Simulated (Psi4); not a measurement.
## Run report: BHF, geometry relaxation (part 1 of 3)

System: BHF, multiplicity 2.
Method: BP86/def2-SVP, UKS (Psi4 1.11).

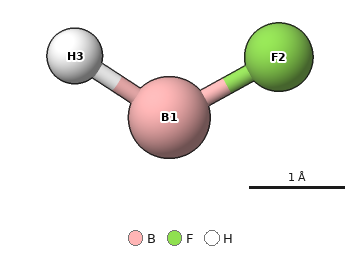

*The starting structure (ball-and-stick view, seen on its broad side; atoms are numbered from 1 in the order of the input).*

Bond lengths as drawn: B–F 1.32 Å and B–H 1.20 Å.

## Input file (calc.in)
```
memory 1600 mb

molecule system {
  0 2
  B
  F 1 R2
  H 1 R3 2 A3

  R2 = 1.31676
  R3 = 1.197502
  A3 = 117.80925
  symmetry c1
}

set {
  basis        def2-SVP
  reference    uks
  geom_maxiter 50
}

e_tot, wfn = optimize('bp86', return_wfn=True)
```

Run on 1 thread of AMD EPYC (Zen 5), 32 GiB of memory available, shared host.

Command:
```bash
psi4 -i calc.in -o calc.out -n 1
```

## The program's output
```
Psi4 1.11 release

gradient() will perform analytic gradient computation.

   => Loading Basis Set <=

    Name: DEF2-SVP
    Role: ORBITAL
    Keyword: BASIS

         ---------------------------------------------------------
                                   SCF
                              UKS Reference
                        1 Threads,   1525 MiB Core
         ---------------------------------------------------------

  ==> Geometry <==

    Molecular point group: c1
    Full point group: Cs

    Geometry (in Angstrom), charge = 0, multiplicity = 2:

       Center              X                  Y                   Z               Mass
    ------------   -----------------  -----------------  -----------------  -----------------
         B            0.034417771941     0.788420929568     0.000000000000    11.009305360000
         F            0.034417771941    -0.528339070432     0.000000000000    18.998403162730
         H           -1.024779535518     1.347090871372     0.000000000000     1.007825032230

  Running in c1 symmetry.

  Rotational constants: A =     18.02255  B =      1.19269  C =      1.11866 [cm^-1]
  Rotational constants: A = 540302.57403  B =  35755.88022  C =  33536.51696 [MHz]
  Nuclear repulsion =   22.505210915304591

  Charge       = 0
  Multiplicity = 2
  Electrons    = 15
  Nalpha       = 8
  Nbeta        = 7

  ==> Algorithm <==

  SCF Algorithm Type is DF.
  DIIS enabled.
  MOM disabled.
  Fractional occupation disabled.
  Guess Type is SAD.
  Energy threshold   = 1.00e-08
  Density threshold  = 1.00e-08
  Integral threshold = 1.00e-12

  ==> Primary Basis <==

  Basis Set: DEF2-SVP
    Blend: DEF2-SVP
    Number of shells: 15
    Number of basis functions: 33
    Number of Cartesian functions: 35
    Spherical Harmonics?: true
    Max angular momentum: 2

  ==> DFT Potential <==

   => LibXC <=

    Version 7.1.2

   => Composite Functional: BP86 <=

    BP86 GGA Exchange-Correlation Functional

    Deriv               =              1
    GGA                 =           TRUE
    Meta                =          FALSE

    Exchange Hybrid     =          FALSE
    MP2 Hybrid          =          FALSE

   => Exchange Functionals <=

    1.0000     XC_GGA_X_B88

   => Correlation Functionals <=

    1.0000     XC_GGA_C_P86

   => LibXC Density Thresholds  <==

    XC_GGA_C_P86:  1.00E-15
    XC_GGA_X_B88:  1.00E-15

   => Molecular Quadrature <=

    Radial Scheme          =       TREUTLER
    Pruning Scheme         =           NONE
    Nuclear Scheme         =       TREUTLER

    Blocking Scheme        =         OCTREE
    BS radius alpha        =              1
    Pruning alpha          =              1
    Radial Points          =             75
    Spherical Points       =            302
    Total Points           =          65818
    Total Blocks           =            545
    Max Points             =            256
    Max Functions          =             33
    Weights Tolerance      =       1.00E-15

   => Loading Basis Set <=

    Name: (DEF2-SVP AUX)
    Role: JKFIT
    Keyword: DF_BASIS_SCF

  ==> Integral Setup <==

  DFHelper Memory: AOs need 0.002 GiB; user supplied 1.058 GiB.
  SCF_SUBTYPE=INCORE selected. In-core MEM_DF algorithm will be used.
  Using in-core AOs.

  ==> MemDFJK: Density-Fitted J/K Matrices <==

    J tasked:                   Yes
    K tasked:                    No
    wK tasked:                   No
    Memory [MiB]:              1083
    Algorithm:                 Core
    Schwarz Cutoff:           1E-12
    Mask sparsity (%):       0.0000
    Fitting Condition:        1E-10

   => Auxiliary Basis Set <=

  Basis Set: (DEF2-SVP AUX)
    Blend: DEF2-UNIVERSAL-JKFIT
    Number of shells: 56
    Number of basis functions: 170
    Number of Cartesian functions: 202
    Spherical Harmonics?: true
    Max angular momentum: 4

  Cached 100.0% of DFT collocation blocks in 0.059 [GiB].

  Minimum eigenvalue in the overlap matrix is 2.5872245226E-02.
  Reciprocal condition number of the overlap matrix is 7.3757627114E-03.
    Using symmetric orthogonalization.

  ==> Pre-Iterations <==

  SCF Guess: Superposition of Atomic Densities via on-the-fly atomic UHF (no occupation information).

   -------------------------
    Irrep   Nso     Nmo
   -------------------------
     A         33      33
   -------------------------
    Total      33      33
   -------------------------

  ==> Iterations <==

                           Total Energy        Delta E     RMS |[F,P]|

   @DF-UKS iter SAD:  -124.78008833419565   -1.24780e+02   0.00000e+00
   @DF-UKS iter   1:  -125.10792652799739   -3.27838e-01   8.61750e-03 DIIS/ADIIS
   @DF-UKS iter   2:  -125.09786297876447    1.00635e-02   1.16265e-02 DIIS/ADIIS
   @DF-UKS iter   3:  -125.13964993202285   -4.17870e-02   3.59634e-03 DIIS/ADIIS
   @DF-UKS iter   4:  -125.14568579772170   -6.03587e-03   2.98320e-04 DIIS/ADIIS
   @DF-UKS iter   5:  -125.14573629014720   -5.04924e-05   5.68014e-05 DIIS
   @DF-UKS iter   6:  -125.14573905473189   -2.76458e-06   7.08093e-06 DIIS
   @DF-UKS iter   7:  -125.14573909155278   -3.68209e-08   2.11179e-06 DIIS
   @DF-UKS iter   8:  -125.14573909422879   -2.67600e-09   2.52258e-07 DIIS
   @DF-UKS iter   9:  -125.14573909427698   -4.81890e-11   6.54159e-08 DIIS
   @DF-UKS iter  10:  -125.14573909427905   -2.07478e-12   4.02654e-09 DIIS
  Energy and wave function converged.

  ==> Post-Iterations <==

   Electrons on quadrature grid:
      Nalpha   =    7.9999992646 ; deviation = -7.354e-07
      Nbeta    =    6.9999991758 ; deviation = -8.242e-07
      Ntotal   =   14.9999984404 ; deviation = -1.560e-06

   @Spin Contamination Metric:   1.423826783E-03
   @S^2 Expected:                7.500000000E-01
   @S^2 Observed:                7.514238268E-01
   @S   Expected:                5.000000000E-01
   @S   Observed:                5.000000000E-01

    Orbital Energies [Eh]
    ---------------------

    Alpha Occupied:

       1A    -24.329827     2A     -6.616146     3A     -1.124108
       4A     -0.515792     5A     -0.439118     6A     -0.426562
       7A     -0.379097     8A     -0.181739

    Alpha Virtual:

       9A     -0.091412    10A      0.078016    11A      0.141575
      12A      0.183989    13A      0.229974    14A      0.261647
      15A      0.408666    16A      0.589507    17A      0.865622
      18A      0.913254    19A      0.974287    20A      1.016904
      21A      1.194340    22A      1.203674    23A      1.256282
      24A      1.439703    25A      1.473802    26A      1.679035
      27A      1.802604    28A      2.386743    29A      2.944020
      30A      2.964614    31A      3.189259    32A      3.272298
      33A      3.648675

    Beta Occupied:

       1A    -24.327569     2A     -6.605970     3A     -1.120054
       4A     -0.509170     5A     -0.427090     6A     -0.424140
       7A     -0.360377

    Beta Virtual:

       8A     -0.095076     9A     -0.064118    10A      0.090241
      11A      0.159965    12A      0.203535    13A      0.280021
      14A      0.285052    15A      0.428095    16A      0.614432
      17A      0.902777    18A      0.970404    19A      1.011442
      20A      1.028108    21A      1.204488    22A      1.215092
      23A      1.285636    24A      1.452667    25A      1.491556
      26A      1.702225    27A      1.838277    28A      2.410605
      29A      2.949224    30A      2.970786    31A      3.192443
      32A      3.286080    33A      3.654558

    Final Occupation by Irrep:
              A
    DOCC [     7 ]
    SOCC [     1 ]
    NA   [     8 ]
    NB   [     7 ]

  @DF-UKS Final Energy:  -125.14573909427905

   => Energetics <=

    Nuclear Repulsion Energy =             22.5052109153045912
    One-Electron Energy =                -216.8895471129838484
    Two-Electron Energy =                  84.0648705297209204
    DFT Exchange-Correlation Energy =     -14.8262734263207072
    Empirical Dispersion Energy =           0.0000000000000000
    VV10 Nonlocal Energy =                  0.0000000000000000
    Total Energy =                       -125.1457390942790511

  UHF NO Occupations:
  HONO-2 :    6  A 1.9997665
  HONO-1 :    7  A 1.9996059
  HONO-0 :    8  A 1.0000000
  LUNO+0 :    9  A 0.0003941
  LUNO+1 :   10  A 0.0002335
  LUNO+2 :   11  A 0.0000669
  LUNO+3 :   12  A 0.0000156

Computation Completed

Properties will be evaluated at   0.000000,   0.000000,   0.000000 [a0]

Properties computed using the SCF density matrix

 Multipole Moments:

 ------------------------------------------------------------------------------------
     Multipole            Electronic (a.u.)      Nuclear  (a.u.)        Total (a.u.)
 ------------------------------------------------------------------------------------

 L = 1.  Multiply by 2.5417464519 to convert [e a0] to [Debye]
 Dipole X            :          0.8569581           -1.0259904           -0.1690323
 Dipole Y            :         -0.9700514            1.0093857            0.0393343
 Dipole Z            :         -0.0000000            0.0000000           -0.0000000
 Magnitude           :                                                    0.1735486

 ------------------------------------------------------------------------------------

	total time  =          1 seconds =       0.02 minutes

         ------------------------------------------------------------
                                   SCF GRAD
         ------------------------------------------------------------

  ==> Geometry <==

    Molecular point group: c1
    Full point group: Cs

    Geometry (in Angstrom), charge = 0, multiplicity = 2:

       Center              X                  Y                   Z               Mass
    ------------   -----------------  -----------------  -----------------  -----------------
         B            0.034417771941     0.788420929568     0.000000000000    11.009305360000
         F            0.034417771941    -0.528339070432     0.000000000000    18.998403162730
         H           -1.024779535518     1.347090871372     0.000000000000     1.007825032230

  Nuclear repulsion =   22.505210915304591

  ==> Basis Set <==

  Basis Set: DEF2-SVP
    Blend: DEF2-SVP
    Number of shells: 15
    Number of basis functions: 33
    Number of Cartesian functions: 35
    Spherical Harmonics?: true
    Max angular momentum: 2

  ==> DFJKGrad: Density-Fitted SCF Gradients <==

    Gradient:                    1
    J tasked:                  Yes
    K tasked:                   No
    wK tasked:                  No
    Integrals threads:           1
    Memory [MiB]:             1144
    Schwarz Cutoff:          1E-12
    Fitting Condition:       1E-10

   => Auxiliary Basis Set <=

  Basis Set: (DEF2-SVP AUX)
    Blend: DEF2-UNIVERSAL-JKFIT
    Number of shells: 56
    Number of basis functions: 170
    Number of Cartesian functions: 202
    Spherical Harmonics?: true
    Max angular momentum: 4

   => Molecular Quadrature <=

    Radial Scheme          =       TREUTLER
    Pruning Scheme         =           NONE
    Nuclear Scheme         =       TREUTLER

    Blocking Scheme        =         OCTREE
    BS radius alpha        =              1
    Pruning alpha          =              1
    Radial Points          =             75
    Spherical Points       =            302
    Total Points           =          65818
    Total Blocks           =            545
    Max Points             =            256
    Max Functions          =             33
    Weights Tolerance      =       1.00E-15

  -Total Gradient:
     Atom            X                  Y                   Z
    ------   -----------------  -----------------  -----------------
       1       -0.006117707519     0.011573439963     0.000000000000
       2       -0.003994015952    -0.001176355367    -0.000000000000
       3        0.010203332149    -0.010466756840     0.000000000000

	total time  =          0 seconds =       0.00 minutes

    			-----------------------------------------

    			 OPTKING 3.0: for geometry optimizations

    			        with contributions from

    			-----------------------------------------

	                            ===> Fragment 1 <==

	 Z (Atomic Numbers)          Masses                          Geom
	       5.000000            11.009305          0.06504016  1.48989963  0.00000000
	       9.000000            18.998403          0.06504016 -0.99841614  0.00000000
	       1.000000             1.007825         -1.93655266  2.54563281  0.00000000

	 - Coordinate -           - BOHR/RAD -       - ANG/DEG -
	 R(1,2)           =         2.488316           1.316760
	 R(1,3)           =         2.262951           1.197502
	 B(2,1,3)         =         2.056159         117.809250

	        --- Internal Coordinate Step in ANG or DEG, aJ/ANG or AJ/DEG ---
	-------------------------------------------------------------------------------
	           Coordinate      Previous         Force          Change          New
	           ----------      --------        ------          ------        ------
	               R(1,2)       1.31676       -0.00959       -0.00098       1.31578
	               R(1,3)       1.19750        0.11437        0.02940       1.22690
	             B(2,1,3)     117.80925        0.00077        3.58351     121.39276
	-------------------------------------------------------------------------------

	                                 ==> Convergence Check <==

	Measures of convergence in internal coordinates in au.

	Criteria marked as inactive (o), active & met (*), and active & unmet ( ).

	----------------------------------------------------------------------------------------------~
	   Step    Total Energy     Delta E     Max Force     RMS Force      Max Disp      RMS Disp   ~
	----------------------------------------------------------------------------------------------~
	  Convergence Criteria     1.00e-06 *    3.00e-04 *             o    1.20e-03 *             o~
	----------------------------------------------------------------------------------------------~
	     1    -125.14573909   -1.25e+02      1.39e-02      9.93e-03 o    6.25e-02      4.83e-02 o  ~
	----------------------------------------------------------------------------------------------

Next Geometry in Ang
	Fragment 1 (Ang)

	    B   0.0247362692   0.7698966489   0.0000000000
	    F   0.0574511569  -0.5454772039   0.0000000000
	    H  -1.0381314178   1.3827532856   0.0000000000

    Structure for next step:
    Molecular point group: c1
    Full point group: Cs

    Geometry (in Angstrom), charge = 0, multiplicity = 2:

    B
    F             1          R2
    H             1          R3      2          A3

    A3        =  121.3927568687
    R2        =    1.3157806186
    R3        =    1.2268989270

gradient() will perform analytic gradient computation.

  ==> Geometry <==

    Molecular point group: c1
    Full point group: Cs

    Geometry (in Angstrom), charge = 0, multiplicity = 2:
```

Timing: the Psi4 run behind this (3 atoms in its input) needed 4.5 s of wall time on one thread of AMD EPYC 9R45 (Zen 5). The machine was shared with other jobs.
